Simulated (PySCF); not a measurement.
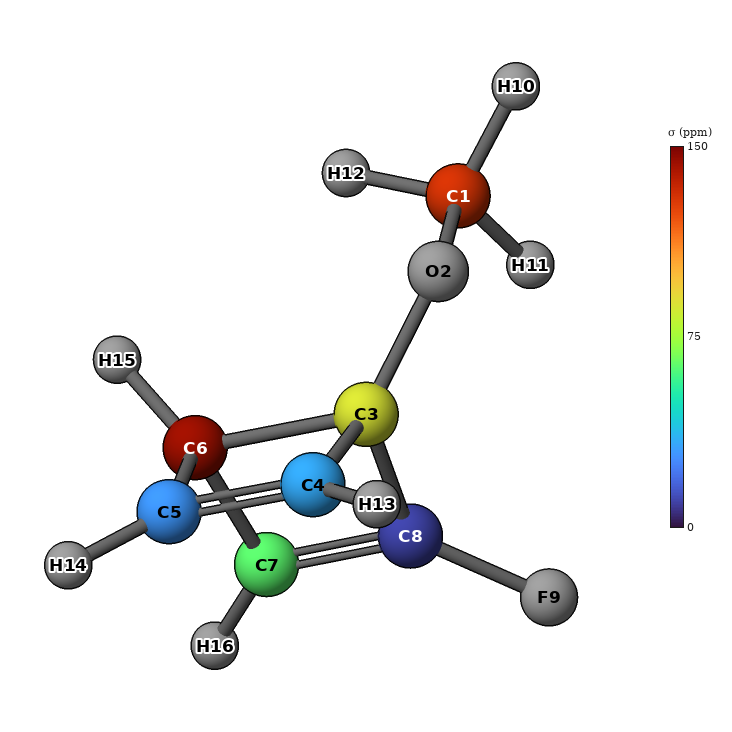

Atoms are coloured by their isotropic NMR shieldings (C only, the others grey). Geometry: an end point of a reaction path computed with GFN2-xTB. Level of theory: GIAO PBE0/pcSseg-1 NMR shielding, non-relativistic, gas phase (PySCF 2.14.0).

Give the isotropic NMR shieldings of the C atoms atom by atom.

```json
{"atom": "C1", "σ (ppm)": "129.6"}
{"atom": "C3", "σ (ppm)": "87.6"}
{"atom": "C4", "σ (ppm)": "33.6"}
{"atom": "C5", "σ (ppm)": "29.5"}
{"atom": "C6", "σ (ppm)": "142.6"}
{"atom": "C7", "σ (ppm)": "63.7"}
{"atom": "C8", "σ (ppm)": "10.8"}
```

Time and hardware: the PBE0/pcSseg-1 NMR shielding run behind this (16 atoms in its input) took 66 s of wall time on one thread of Intel Xeon at 2.5 GHz, with a peak memory of 0.95 GiB. The host was shared with other jobs.
